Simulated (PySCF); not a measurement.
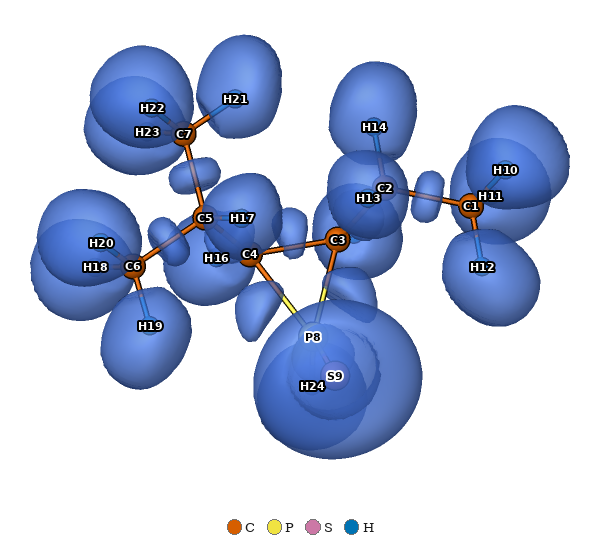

C$_{7}$H$_{15}$PS. Isosurface of the ELF at 0.8 (blue), seen across its widest extent. Core shells and regions of very low density are left out.

Geometry: GFN2-xTB.

These are results of PySCF 2.14.0, PBE0/pcSseg-1, SCF density, gas phase, non-relativistic, not measurements.

```xyz
24

C     2.8442    1.0257    1.0580
C     1.3645    0.6704    0.9705
C     0.8489    0.9267   -0.4245
C    -0.4474    0.2715   -0.9600
C    -1.2942   -0.6579   -0.1173
C    -2.1333   -1.5349   -1.0439
C    -2.1821    0.1330    0.8413
P     1.1032   -0.3948   -1.6661
S     1.8365   -2.1499   -1.3041
H     3.2263    0.8241    2.0553
H     3.0044    2.0776    0.8296
H     3.4081    0.4268    0.3441
H     1.2405   -0.3860    1.2197
H     0.7959    1.2620    1.6935
H     0.9892    1.9533   -0.7520
H    -1.0400    0.9274   -1.5923
H    -0.6337   -1.3121    0.4621
H    -2.8050   -0.9247   -1.6454
H    -1.4815   -2.0971   -1.7115
H    -2.7276   -2.2394   -0.4678
H    -1.5836    0.7449    1.5110
H    -2.7828   -0.5463    1.4413
H    -2.8528    0.7847    0.2845
H     1.2906    0.2347   -2.8928
```

> Where are the electrons localised?

The surface consists of six regions between bonded C–C atoms (shared pairs), two regions between bonded C–P atoms (shared pairs), one region between bonded P–S atoms (shared pairs), 15 regions around hydrogen nuclei and one ring or bowl of non-bonding electrons around S.

Values along some short contacts:
C–C (1.51 Å): the ELF peaks at about 0.95 between the atoms: a covalent bond. C–P (1.83 Å): the ELF peaks at about 0.85 between the atoms; a shared electron pair.

Cost: the PBE0/pcSseg-1 NMR shielding run behind this (24 atoms in its input) took 70 s of wall time on one thread of Arm Neoverse V1, with a peak memory of 1.1 GiB. The host was shared with other jobs.
